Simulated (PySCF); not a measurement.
Frequency calculation of ZnHCl

System: ZnHCl.
Method: RKS PBE0-D4/def2-TZVP, density fitting (PySCF 2.14.0).

The geometry comes from this level: PBE0-D4/def2-TZVP.

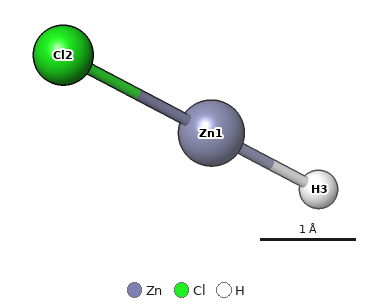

**Figure 1.** The structure as given in the input (ball-and-stick view, seen at an oblique angle; atoms are numbered from 1 in the order of the input). Sticks mark near contacts. Bond lengths as drawn: Cl–Zn 2.10 Å and H–Zn 1.52 Å.

## The input
```python
import json, numpy as np
from pyscf import gto, scf, dft, mp, cc
EV, BOHR = 27.211386245988, 0.529177210903
mol = gto.M(atom="""
Zn -1.075282 0.191959 0.807382
Cl -2.232965 -1.315851 -0.088699
H -0.238000 1.282556 1.455621
""", basis="def2-tzvp", charge=0, spin=0, max_memory=8670, verbose=0)
def mean_field(mol, dm=None):
    mf = dft.RKS(mol, xc="pbe0").density_fit()
    mf.conv_tol = 1e-9; mf.grids.level = 4
    mf.kernel(dm0=dm)
    if not mf.converged: mf = mf.newton().run(mf.mo_coeff, mf.mo_occ)
    assert mf.converged
    return mf
def d4(mol):
    from pyscf.dispersion.dftd4 import DFTD4Dispersion
    real = gto.M(atom=[(mol.atom_pure_symbol(i), mol.atom_coord(i)) for i in range(3)], unit='B', charge=mol.charge, spin=None, basis='def2-svp', verbose=0)
    r = DFTD4Dispersion(real, xc="pbe0", atm=True).get_dispersion(grad=True); return r["energy"], r["gradient"]
def energy_and_gradient(mol, dm=None):
    mf = mean_field(mol, dm); e, g = d4(mol)
    return mf, (mf.e_tot + e) * EV, (mf.nuc_grad_method().kernel()[:3] + g) * EV / BOHR
out = {}
from pyscf.hessian import thermo
mf = mean_field(mol); n = mol.natm; h = mf.Hessian().kernel(); x0 = mol.atom_coords()
for i in range(n):
    for a in range(3):
        g = []
        for s in (1, -1):
            x = x0.copy(); x[i, a] += s * 0.005; g.append(d4(mol.set_geom_(x, unit='B', inplace=False))[1])
        h[i, :, a, :] += (g[0] - g[1]) / 0.01
for i in range(n): h[i, i] -= h[i].sum(0)  # translational sum rule: the analytic Hessian lacks the grid's response
w = thermo.harmonic_analysis(mol, h, imaginary_freq=False)['freq_wavenumber']; r = w[w > 0] * 1.239842e-4; T = [298.15, 498.15, 698.15, 898.15]
print("Vibrations: " + " ".join(f"{a:.2f}" for a in w) + f" cm⁻¹, zero-point energy {r.sum() / 2:.6f} eV")
A = [r.sum() / 2 + 8.617333e-5 * t * np.log(1 - np.exp(-r / 8.617333e-5 / t)).sum() for t in T]
out.update(energy=(mf.e_tot + d4(mol)[0]) * EV, converged=True, hessian=(h.transpose(0, 2, 1, 3).reshape(3 * n, -1) * EV / BOHR**2).round(5).tolist(), temperatures=T, free_energy=A)
out['s2'] = mf.spin_square()[0]; out['nelec'] = mol.nelec
print(f"Total energy {out['energy']:.6f} eV, <S^2> {out['s2']:.4f}")
json.dump(out, open("out.json", "w"), default=float)
```

Machine: 4 threads of Arm Neoverse V1, 23 GiB of memory available, shared host.

Launched with:
```bash
OMP_NUM_THREADS=4 python run.py
```

## Output
```
Vibrations: 423.21 444.40 444.42 1977.82 cm⁻¹, zero-point energy 0.203945 eV
Total energy -60949.506440 eV, <S^2> 0.0000
```

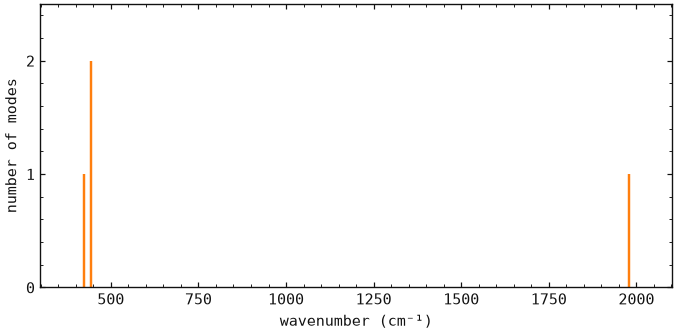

**Figure 2.** Harmonic vibrational wavenumbers from the force constants; neighbouring modes closer than 7 cm⁻¹ are counted in one stick. 4 modes from 423 to 1978 cm⁻¹, none imaginary.

## Results in brief

| quantity | value |
| --- | --- |
| outcome | converged |
| total energy | −60949.5064 eV |
| wall time | 20 s (CPU time 64 s) |
| peak memory | 1.2 GiB |
